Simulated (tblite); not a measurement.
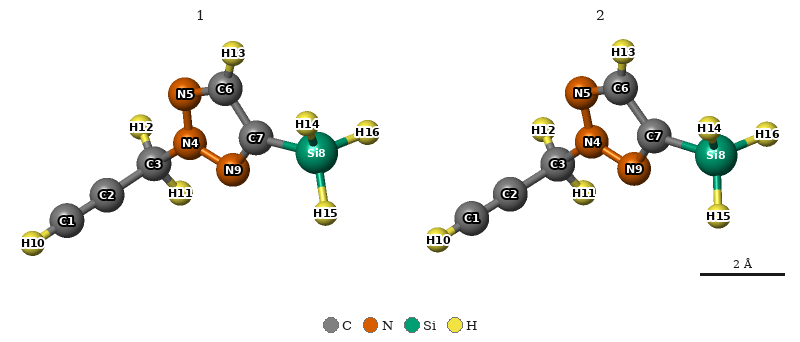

Two geometries of C₅H₇N₃Si, drawn at one scale. One is the start of a relaxation, the other its converged end. A ball-and-stick model, seen from a free direction.

These are results of tblite, GFN2-xTB geometry optimisation, gas phase, not measurements. 

### Which geometry has the lower energy?

Structure 2 is the relaxed one. H13 moves most after the best rigid fit: 0.25 Å. Largest moves by element: H 0.25 Å, C 0.15 Å, N 0.09 Å, Si 0.08 Å. Among the contacts that change: C1–C2 1.229 → 1.196 Å, C3–H11 1.125 → 1.094 Å, C6–H13 1.099 → 1.070 Å, C3–H12 1.120 → 1.094 Å. Bond angles that change, for instance: N5–C6–H13 128.7° → 121.7°, N5–N4–N9 108.2° → 115.0°, C6–C7–Si8 124.5° → 131.0°. The energy falls by 0.438 eV in 64 geometry steps.
